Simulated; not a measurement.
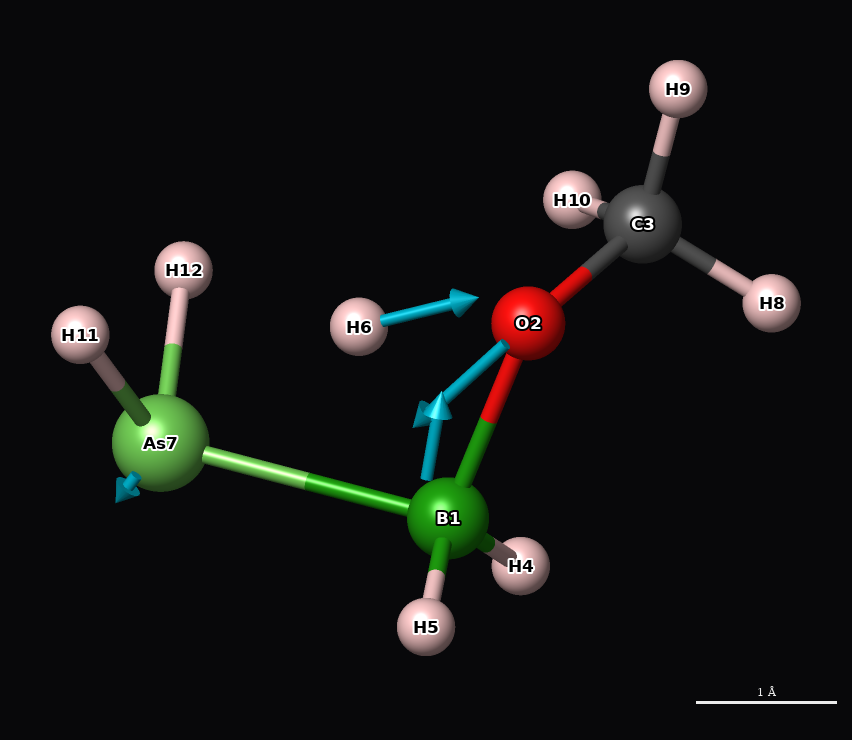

Arrows show the forces on the atoms, 0.8 Å of arrow for 1 eV/Å; forces under a tenth of the largest aren't drawn. Level of theory: PBE0-D4/def2-SVP.

Q: On which atom is the force largest, and how large is it?

A: On O2: 1.22 eV/Å.

Q: Along which bond is the force strongest?

A: B1–O2, now 1.608 Å: the forces pull its atoms together, so a first step downhill shortens it.

List the force components in the frame of the picture (x right, y up, z towards the viewer), in eV/Å.

```tsv
atom	Fx	Fy	Fz
B1	0.14	0.79	0.24
O2	−0.83	−0.75	−0.47
C3	0.03	0.01	0.01
H4	0.00	0.00	0.00
H5	0.00	0.00	0.00
H6	0.86	0.21	0.35
As7	−0.19	−0.25	−0.13
H8	0.00	0.00	0.00
H9	0.00	0.00	−0.01
H10	−0.01	0.00	0.01
H11	0.00	0.00	0.00
H12	0.00	0.00	0.00
```

Timing: the PBE0-D4/def2-SVP run behind this (12 atoms in its input) took 2 min of wall time on 8 threads of Intel Xeon at 2.5 GHz. The host was shared, so the time is rough. The program was a development build.
